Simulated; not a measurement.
# 1T-FeI₂ monolayer: how its atoms lie

1T-FeI₂ monolayer; a = 3.962 Å in the plane. The picture shows the structure after relaxing cell and atoms with PBE with D3(BJ) dispersion.

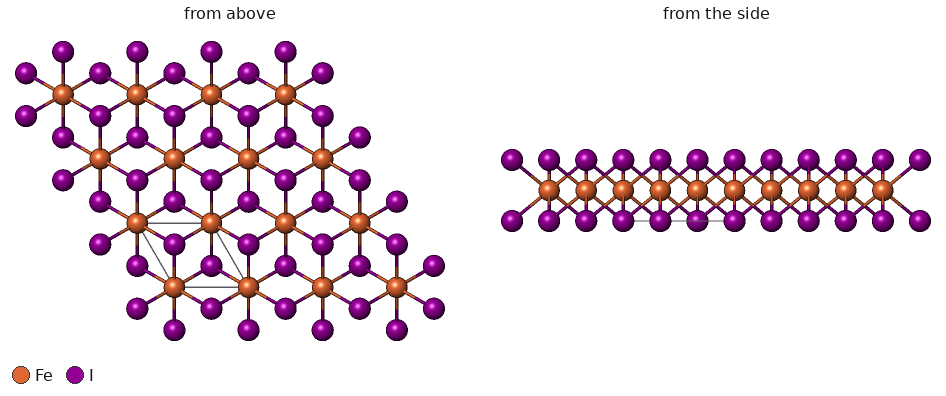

From bottom to top the planes hold I, Fe, I, and the layer measures 3.26 Å from the lowest to the highest nuclei. Around each Fe lie six I, at the corners of a regular octahedron, 2.81 Å away. Seen from above, the upper and lower neighbours of Fe show at different places, turned by about 60°, which tells the octahedron from a prism.

Cost of the run (cell relaxation, PBE-D3(BJ), spin-polarised, FeI2, 3 atoms, k-mesh 12×12×1, cutoff 420 eV): 5.9 min of wall time on 4 threads of Arm Neoverse N1, shared host.
